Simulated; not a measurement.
**Band-structure calculation of GeBi**

System: GeBi (F-43m, 2 atoms in the cell).
Method: DFT PBE, scalar-relativistic, plane waves, PAW, no spin polarisation.

The structure was made by a generator, so it may or may not be a known phase. Figures and captions count atoms from 1; the log counts them from 0 in places.

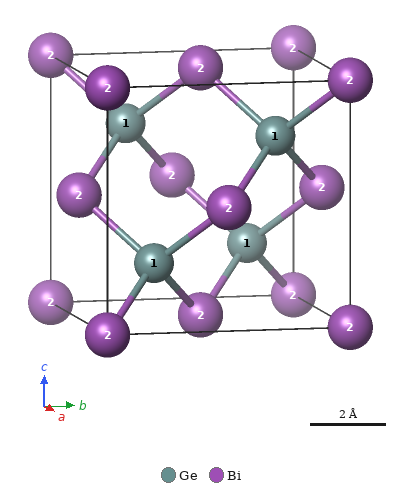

Figure 1. The input geometry (ball-and-stick view of the cell 4 times as large as that of the calculation, set on its symmetry axes, seen slightly off an axis; atoms are numbered from 1 in the order of the input). An atom can appear more than once, as a periodic image. Near neighbours in the periodic cell (some may lie outside the picture): Ge has 4 Bi at 2.88 Å; Bi has 4 Ge at 2.88 Å.

Input file
```yaml
crystal:
  lattice:
    - [0.0, 3.3275106325, 3.3275106325]
    - [3.3275106325, 0.0, 3.3275106325]
    - [3.3275106325, 3.3275106325, 0.0]
  atoms:
    - { symbol: Ge, position: [0.25, 0.25, 0.25] }
    - { symbol: Bi, position: [0.0, 0.0, 0.0] }
basis:
  ecutwfc: 420
kpoints:
  mp_grid: { grid: [14, 14, 14] }
  band_path:
    path:
      - [[0.0, 0.0, 0.0], [-0.5, -0.5, 0.0], [-0.375, -0.375, 0.25]]
      - [[-0.375, 0.0, 0.375], [0.0, 0.0, 0.0], [0.0, 0.0, 0.5], [-0.5, -0.25, 0.25], [-0.5, -0.5, 0.0]]
    npoints: 14
hamiltonian:
  xc: pbe
scf:
  occupations: { method: gaussian, width: 0.1 }
  n_extra_bands: 6
output:
  forces: true
  stress: true
  eigenvalues: true
  populations: true
  dos: { projected: true, de: 0.02, nscf_kmesh: { grid: [17, 17, 17] } }
  bader: true
  write_density: true
  write_potential: true
  elf: true
  volumetric_format: npy
```

Run on 1 thread of Intel Xeon @ 2.50GHz (Skylake/Cascade Lake), 12 GiB of memory available, shared host.

Launch command:
```bash
dft run input.yaml --threads 1 --pin off --max-ram 2560MiB --backend cpu --events-out ev --progress --plain --runs-dir out
```

The program's output
```
scf.n_extra_bands = 6 over 15 filled bands (N_el = 29.0): the run solves 21 bands
Engine: dft, x86_64-unknown-linux-gnu
Pseudopotentials: kind: paw
Pseudopotential: Ge, paw, valence charge 14, recommended cutoff 420 eV (normal), Ge.paw
Pseudopotential: Bi, paw, valence charge 15, recommended cutoff 420 eV (normal), Bi.paw
Functional definition: PBE
  parameter kappa = 0.804
  parameter beta = 0.06672455060314922
  exchange = pbe_x(kappa = kappa, mu = beta*pi^2/3)
  correlation = pbe_c(beta = beta)
Crystal: 2 atoms, lattice volume = 73.687 Å³
Basis set: ecut = 420 eV, 1459 PW (Γ), exchange–correlation on 64×64×64 points (8 copies of the dense FFT grid, shifted against one another)
Bands: 21, of which v1, the nominal top of the filled ones, is band 15 counted from 1 (14 counted from 0)
Symmetry: 24 space group operations
Space group: F-43m (ITA 216), of the structure as read, at distance tolerance 4.2e-5 Å
k-points: 104 of 2744 (time reversal used)
Non-local potential: Ge, projectors of the file, l = 0: 2, l = 1: 2, l = 2: 3, l = 3: 1
Non-local potential: Bi, projectors of the file, l = 0: 2, l = 1: 2, l = 2: 2, l = 3: 2
PAW form: soft (Blöchl's): semilocal exchange-correlation on the pseudo side does not see the compensation charge
PAW one-centre angular grid: Ge, 590 points (default); XC on 64 Gauss nodes
PAW one-centre angular grid: Bi, 590 points (default); XC on 64 Gauss nodes
Initial density: superposition of atomic densities (neutral atoms: chi_scale 0, normalization atom), corrected by the library's trained network
Initial wavefunctions: pseudopotential atomic-orbital guess
Functional: x = pbe(κ = 0.804, μ = 0.2195149727645171), c = pbe(β = 0.06672455060314922)
SCF iter   1: F=—  HF=-16690.870881 eV  |F-HF|=—  |Δ(HF+E_count)|=         —  Δρ=1.18e-3  dr2=1.60e-3  ethr=1.77e-3  ⟨swp⟩=6.0  Hψ=10810  notcnv=0  defer=8
preconditioner: auto → LDOS  [metal: Δε(μ)=0.006 eV  Ē_g=22.835 eV  σ=0.100 eV  W_gap=0.04  n_scr=14 (ndim 8)  ℏωp=23.3 eV  f_vac=0.127  D(μ)=1.78/eV (n_scr^D=14)  β→1.0]
SCF iter   2: F=—  HF=-16690.869700 eV  |F-HF|=—  |Δ(HF+E_count)|=   1.18e-3  Δρ=6.31e-4  dr2=2.65e-4  ethr=5.51e-6  ⟨swp⟩=2.0  Hψ=4023  notcnv=0  defer=11
SCF iter   3: F=—  HF=-16690.869723 eV  |F-HF|=—  |Δ(HF+E_count)|=   2.31e-5  Δρ=3.90e-4  dr2=1.17e-4  ethr=9.14e-7  ⟨swp⟩=2.0  Hψ=3537  notcnv=0  defer=11
SCF iter   4: F=—  HF=-16690.869665 eV  |F-HF|=—  |Δ(HF+E_count)|=   5.76e-5  Δρ=9.13e-5  dr2=7.88e-6  ethr=4.02e-7  ⟨swp⟩=2.0  Hψ=3534  notcnv=0  defer=11
SCF iter   5: F=—  HF=-16690.869658 eV  |F-HF|=—  |Δ(HF+E_count)|=   7.01e-6  Δρ=4.32e-5  dr2=1.69e-6  ethr=2.72e-8  ⟨swp⟩=2.0  Hψ=3539  notcnv=0  defer=11
SCF iter   6: F=—  HF=-16690.869658 eV  |F-HF|=—  |Δ(HF+E_count)|=   6.26e-8  Δρ=1.67e-5  dr2=2.65e-7  ethr=5.84e-9  ⟨swp⟩=2.0  Hψ=3540  notcnv=0  defer=11
SCF iter   7: F=-16690.869658 eV  HF=-16690.869658 eV  |F-HF|=1.20e-8  |Δ(HF+E_count)|=   3.16e-8  Δρ=2.59e-6  dr2=9.91e-9  ethr=3.45e-10  ⟨swp⟩=13.2  Hψ=16246  notcnv=0
SCF 1 converged in 7 iterations: F = -16690.869658 eV  dr2 = 9.91e-9
  greatest PAW one-centre occupation: 0.998 electrons in one spin orbital (limit 2), on the Ge atom at site 0 (counted from 0), in its partial waves of l = 2
NSCF: frozen V_eff on 86 k-points
NSCF: frozen V_eff on 165 k-points
SCF converged after 7 iterations
Free energy (F): -16690.869658 eV
Harris-Foulkes:  -16690.869658 eV  (|F-HF|=1.20e-8)
Internal energy: -16690.860768 eV  (E = F + TS)
E sigma→0 (E₀):  -16690.865213 eV
Entropy (-TS):   -0.008890 eV (-4.445 meV/atom)
Fermi energy:    6.689153 eV
--- Per-component energies (eV) ---
  E_band       = -332.315939
  E_kinetic    = 411.649801
  E_local      = -4519.897048  (includes V_loc(G=0)·N_el)
  E_nonlocal   = 974.823886
  E_hartree    = 1800.644065
  E_xc         = -225.329768
  E_vxc        = -206.667967  (∫ρ·V_xc dr)
  E_paw        = -12680.124320  (= ΣΔE_a)
  E_vpaw       = -593.506886  (= ΣTr[D̂ρ^β])
  E_aug_tail   = -0.000145  (compensation charges beyond the density's cutoff)
  E_ewald      = -2452.627240
  E_smearing   = -0.008890  (= −TS)
  E_closure    = 0.000000  (closes the sum)
  Σ components = -16690.869658   (vs F -16690.869658, Δ=0.00e0)
--- Forces (eV/Å), atoms counted from 1 ---
  atom   1  Ge     0.00000000    -0.00000000    -0.00000000
  atom   2  Bi    -0.00000000     0.00000000     0.00000000
  max |Σ_I F_I| component: 9.25e-17 eV/Å
--- Stress (GPa, compression-positive) ---
       -0.001403       0.000000      -0.000000
       -0.000000      -0.001403       0.000000
       -0.000000       0.000000      -0.001403
  P = ⅓ Tr σ = -0.0014 GPa (-0.014 kbar)
--- Band table (eV; the first three rows and the last of 104) ---
  k-point 0: bands = ["-18.1059", "-18.1059", "-18.1059", "-18.0967", "-18.0967", "-16.2329", "-16.2329", "-16.2329", "-16.2141", "-16.2141", "-5.7044", "1.6280", "5.7078", "5.7078", "5.7078", "8.0153", "8.0153", "8.0153", "10.7015", "14.2827", "14.2827"]
  k-point 1: bands = ["-18.1060", "-18.1060", "-18.1059", "-18.0966", "-18.0966", "-16.2330", "-16.2325", "-16.2325", "-16.2141", "-16.2141", "-5.6681", "1.4660", "5.6331", "5.6331", "5.6753", "8.0970", "8.1170", "8.1170", "10.9615", "13.9094", "13.9094"]
  k-point 2: bands = ["-18.1062", "-18.1062", "-18.1059", "-18.0964", "-18.0964", "-16.2333", "-16.2317", "-16.2317", "-16.2142", "-16.2142", "-5.5618", "1.0411", "5.4516", "5.4516", "5.5462", "8.3671", "8.3671", "8.4188", "11.5902", "13.5116", "13.5116"]
  k-point 103: bands = ["-18.1086", "-18.1077", "-18.1040", "-18.0951", "-18.0944", "-16.2398", "-16.2231", "-16.2224", "-16.2151", "-16.2143", "-4.1764", "-1.7761", "3.2501", "3.3695", "8.1338", "8.1779", "10.1251", "10.3584", "13.7995", "14.2844", "15.8067"]
--- Löwdin populations: 2 sites ---
  site symbol       q [e]
     0     Ge     14.1909
     1     Bi     14.7633
  spilling = 0.001580 (of n_electrons = 29.000000)
--- Bader charges: 2 sites ---
  site symbol  charge [e]  shift [e]
     0     Ge     -0.0884     0.0000
     1     Bi      0.0884     0.0000
  estimated error of the sums over rays = 2.6e-4 e
```

File bader_charges.tsv
```
# site	symbol	x_ang	y_ang	z_ang	partial_charge_e	electrons	volume_ang3	relative_density_drop	shared_charge_e	partial_wave_shift_e
# quadrature_error_electrons = 2.6e-4
0	Ge	1.6638	1.6638	1.6638	-0.08843	32.08843	31.91	-	-0.08843	0.00000
1	Bi	0.0000	0.0000	0.0000	0.08843	82.91157	41.78	-	0.08843	0.00000
```

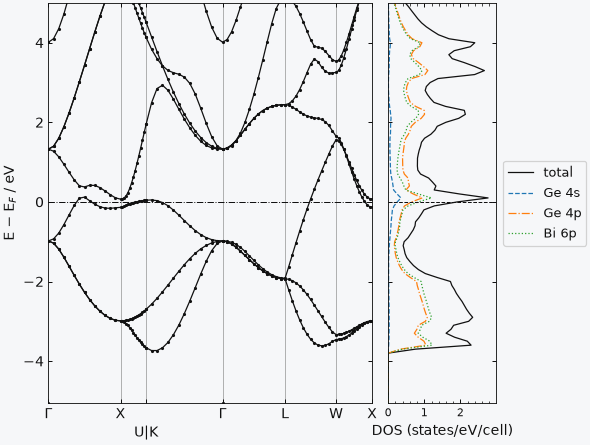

Figure 2. Band structure along Γ–X–U|K–Γ–L–W–X and density of states (projected on Löwdin-orthogonalised atomic shells), with energies from the Fermi level. Bands cross the Fermi level: a metal at this level of theory.

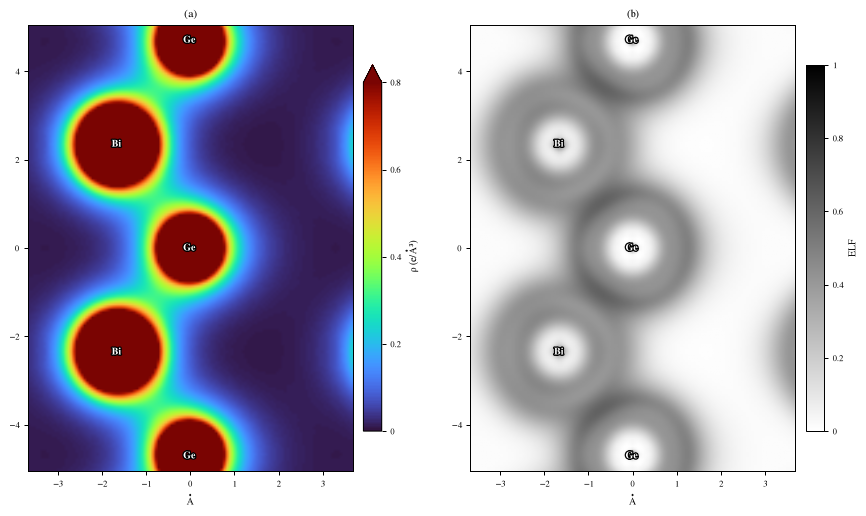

Figure 3. (a) valence electron density; (b) electron localisation function on the (101) plane of the conventional cell. Atoms in the plane: Ge and Bi. Ge–Bi (2.88 Å): ρ is about 0.32 e/Å³ halfway; the ELF peaks at about 0.60 between the atoms. Away from the nuclei the density in this plane falls to 0.007 e/Å³ at its lowest. The strong features right at Bi lie inside the PAW spheres (semicore, d or f shells) and say nothing about bonding. The fields are those of the smooth PAW valence density.

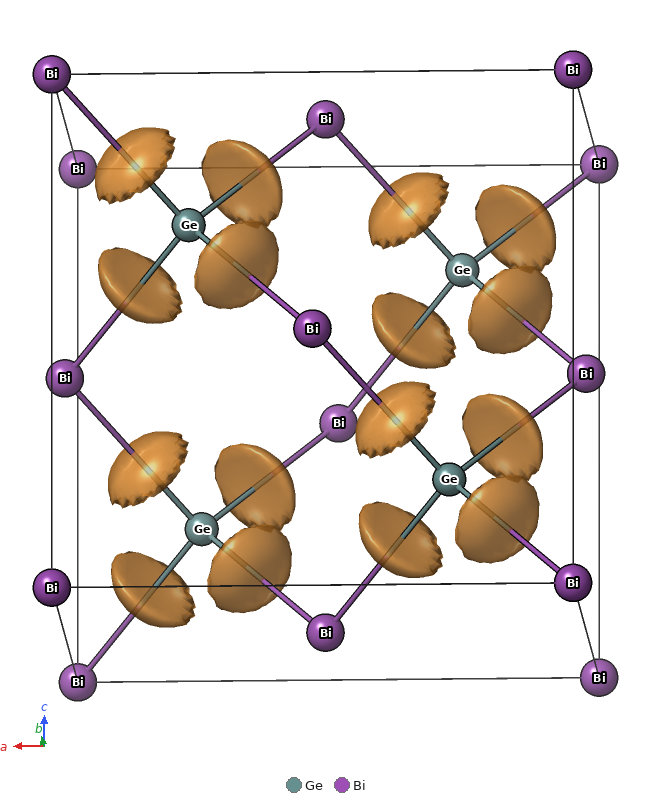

Figure 4. Isosurface of the ELF at 0.55 (orange), seen at an oblique angle. Only the valence region is drawn (cores and ρ < 0.01 e/Å³ removed). Sticks mark near contacts. The outline is the cell set on symmetry axes. The ELF exceeds this value in 16 regions between bonded Bi–Ge atoms (shared pairs), counted in one cell of 8 atoms.  Values along the shortest contacts: Ge–Bi (2.88 Å): the ELF peaks at about 0.60 between the atoms.

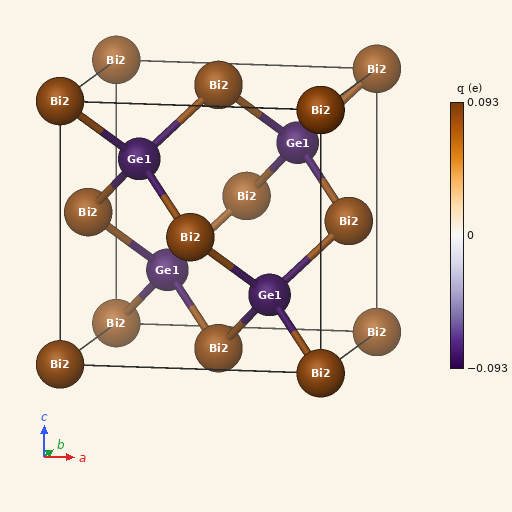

Figure 5. Bader charges, as the colour of each atom (ball-and-stick view of the cell 4 times as large as that of the calculation, set on its symmetry axes, seen slightly off an axis; atoms are numbered from 1 in the order of the input). By element: Ge −0.09 and Bi +0.09 e.

Results in brief

- outcome: converged
- space group (tolerance 0.01 Å): F-43m (216)
- electrons treated: 29
- free energy: −16690.8697 eV
- Fermi energy: 6.689 eV
- gap on the k-point mesh: none (metallic)
- pressure: 0.00 GPa
- largest force (length of the vector): under 0.001 eV/Å
- wall time: 71 s
- peak memory: 0.49 GiB

Notes

Spin–orbit coupling is left out, which matters for Bi.
